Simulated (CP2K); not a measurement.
**PM6 run of C2H3F2 (SMILES [CH2]C(F)F)**

What is the vertical doublet–quartet gap of C2H3F2 at PM6? 

Program for the calculation: CP2K 2026.2.

5 further runs of the same task are left out: 2 that didn't finish, 3 set aside as unsound or not needed. Runs told in other sessions of the task aren't counted.

### 1 Starting point

The species is C2H3F2 (7 atoms), meant as a doublet with charge 0. As SMILES, `[CH2]C(F)F`. The coordinates come from a PBE0-D4/def2-TZVP relaxation. This is one conformer, not always the lowest.

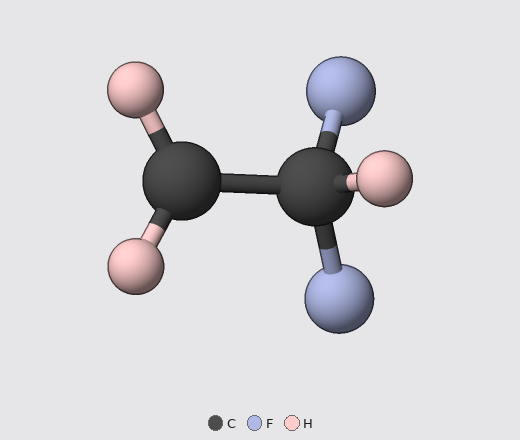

The structure, seen from a chosen angle (carbon dark grey, fluorine light blue, hydrogen pink).

### 2 The energy at PM6

Contents of mol.inp:

```
&GLOBAL
   PROJECT_NAME mol
   RUN_TYPE ENERGY
   PRINT_LEVEL MEDIUM
&END GLOBAL

&FORCE_EVAL
   METHOD Quickstep
   &DFT
      CHARGE 0
      MULTIPLICITY 2
      LSD T
      &QS
         METHOD PM6
         EPS_DEFAULT 1.0E-10
         &SE
            &COULOMB
               CUTOFF [angstrom] 50
               RC_RANGE [angstrom] 0
            &END COULOMB
            &EXCHANGE
               CUTOFF [angstrom] 50
               RC_RANGE [angstrom] 0
            &END EXCHANGE
         &END SE
      &END QS
      ! no periodic images
      &POISSON
         PERIODIC NONE
         POISSON_SOLVER ANALYTIC
      &END POISSON
      &SCF
         SCF_GUESS ATOMIC
         EPS_SCF 1.0E-07
         MAX_SCF 80
         &DIAGONALIZATION
            ALGORITHM STANDARD
         &END DIAGONALIZATION
         &MIXING
            METHOD DIRECT_P_MIXING
            ALPHA 0.4
         &END MIXING
      &END SCF
      ! extra output
      &PRINT
         &MOMENTS
            PERIODIC F
            REFERENCE COM
            MAX_MOMENT 1
         &END MOMENTS
         &MO ON
            ENERGIES T
            OCCUPATION_NUMBERS T
            NDIGITS 6
            &EACH
               QS_SCF 0
            &END EACH
            ADD_LAST NUMERIC
         &END MO
         &HIRSHFELD OFF
         &END HIRSHFELD
      &END PRINT
   &END DFT
   ! structure
   &SUBSYS
      ! box in angstrom
      &CELL
         ABC [angstrom] 12.4 12.9 12.2
         PERIODIC NONE
      &END CELL
      &COORD
         C      5.580850     7.200450     5.893350
         C      6.397650     5.974250     5.908950
         F      6.548750     5.512950     7.181250
         F      5.803050     4.990950     5.179550
         H      4.991450     7.435350     5.018750
         H      5.672850     7.909050     6.703850
         H      7.408550     6.110450     5.497550
      &END COORD
   &END SUBSYS
&END FORCE_EVAL
```

Launch:

```bash
$ OMP_NUM_THREADS=1 cp2k.psmp -i mol.inp > mol.out 2>&1
```

The log of the run:

```text
CP2K| version string:                                       CP2K version 2026.2
[...]
 GLOBAL| Method name                                                        CP2K
[...]
 GLOBAL| Run type                                                         ENERGY
[...]
                             - Atoms:                                          7
[...]
                             - Spherical basis functions:                     19
[...]
 Number of electrons:                                                         13
[...]
     1 P_Mix/Diag. 0.40E+00    0.0     0.35307863       -40.4123123015 -4.04E+01
[...]
    20 DIIS/Diag.  0.59E-07    0.0     0.00000010       -45.0958027729 -4.97E-14
  *** SCF run converged in    20 steps ***
  Core-core repulsion energy [eV]:                           1636.24376734318480
  Core Hamiltonian energy [eV]:                             -2035.23204341256951
  Two-electron integral energy [eV]:                        -1656.26184700621775
  Electronic energy [eV]:                                   -2863.36296691567850
  Total energy [eV]:                                        -1227.11919957249370
  Atomic reference energy [eV]:                              1223.69654924125621
  Heat of formation [kcal/mol]:                               -78.92819792883708
[...]
 SE_DIPOLE| Moment [Debye]         -0.60274078      -1.86795637       0.71464667
 SE_DIPOLE| Derivative [a.u.]       0.00000000       0.00000000       0.00000000
 ENERGY| Total FORCE_EVAL ( QS ) energy [hartree]            -45.095802772883687
[...]
```

Wall time 0.28 s (1 thread of Arm Neoverse V1, shared host).

### 3 The quartet at the same level

Contents of molecule.inp:

```
&GLOBAL
   PROJECT molecule
   RUN_TYPE ENERGY
   PRINT_LEVEL MEDIUM
&END GLOBAL
&FORCE_EVAL
   METHOD QS
   &DFT
      CHARGE 0
      MULTIPLICITY 4
      LSD T
      &QS
         METHOD PM6
         EPS_DEFAULT 1.0E-10
         &SE
            &COULOMB
               CUTOFF [angstrom] 50
               RC_RANGE [angstrom] 0
            &END COULOMB
            &EXCHANGE
               CUTOFF [angstrom] 50
               RC_RANGE [angstrom] 0
            &END EXCHANGE
         &END SE
      &END QS
      &POISSON
         PERIODIC NONE
         POISSON_SOLVER ANALYTIC
      &END POISSON
      &SCF
         SCF_GUESS ATOMIC
         EPS_SCF 1.0E-07
         MAX_SCF 40
         &OT ON
            MINIMIZER CG
            PRECONDITIONER FULL_SINGLE_INVERSE
         &END OT
         &OUTER_SCF
            EPS_SCF 1.0E-07
            MAX_SCF 10
         &END OUTER_SCF
      &END SCF
      &PRINT
         &MOMENTS
            PERIODIC F
            REFERENCE COM
            MAX_MOMENT 1
         &END MOMENTS
         &MO_CUBES
            NLUMO 3
            NHOMO -1
            WRITE_CUBE F
         &END MO_CUBES
         &HIRSHFELD OFF
         &END HIRSHFELD
      &END PRINT
   &END DFT
   &SUBSYS
      &CELL
         ABC [angstrom] 12.4 12.9 12.2
         PERIODIC NONE
      &END CELL
      &COORD
         C      5.580850     7.200450     5.893350
         C      6.397650     5.974250     5.908950
         F      6.548750     5.512950     7.181250
         F      5.803050     4.990950     5.179550
         H      4.991450     7.435350     5.018750
         H      5.672850     7.909050     6.703850
         H      7.408550     6.110450     5.497550
      &END COORD
   &END SUBSYS
&END FORCE_EVAL
```

Launch:

```bash
$ OMP_NUM_THREADS=1 cp2k.psmp -i molecule.inp -o molecule.out
```

The log of the run:

```text
CP2K| version string:                                       CP2K version 2026.2
[...]
 GLOBAL| Method name                                                        CP2K
[...]
 GLOBAL| Run type                                                         ENERGY
[...]
                             - Atoms:                                          7
[...]
                             - Spherical basis functions:                     19
[...]
 Number of electrons:                                                         14
[...]
     1 OT CG       0.80E-01    0.0     0.21200492       -40.8029837335 -4.08E+01
[...]
    28 OT CG       0.48E+00    0.0     0.00000007       -44.8410709647 -1.63E-12
  *** SCF run converged in    28 steps ***
  Core-core repulsion energy [eV]:                           1636.24376734318480
  Core Hamiltonian energy [eV]:                             -2024.86046802454325
  Two-electron integral energy [eV]:                        -1663.14178775539312
  Electronic energy [eV]:                                   -2856.43136190223959
  Total energy [eV]:                                        -1220.18759455905501
  Atomic reference energy [eV]:                              1223.69654924125621
  Heat of formation [kcal/mol]:                                80.91842370001461
[...]
 SE_DIPOLE| Moment [Debye]         -0.76282074      -2.20199816       0.97336596
 SE_DIPOLE| Derivative [a.u.]       0.00000000       0.00000000       0.00000000
 *** WARNING in qs_scf_post_se.F:140 :: Printing of MO cube files not ***
 *** implemented for Semi-Empirical method.                           ***
 ENERGY| Total FORCE_EVAL ( QS ) energy [hartree]            -44.841070964682444
[...]
```

Wall time 1.5 s (1 thread of Arm Neoverse V1, shared host).

### 4 Summary of results

Level: PM6.

| quantity | value |
| --- | --- |
| doublet: total energy | -45.09580 Eh |
| doublet: dipole moment | 2.09 D |
| doublet: HOMO energy (highest over α and β) | -10.62 eV |
| doublet: heat of formation | -78.9 kcal/mol |
| quartet: total energy | -44.84107 Eh |
| quartet: dipole moment | 2.53 D |
| quartet: heat of formation | 80.9 kcal/mol |
| vertical energy of the quartet above the doublet | 6.932 eV |

**Reading.** At this shape the quartet lies 6.93 eV (160 kcal/mol) above the doublet.
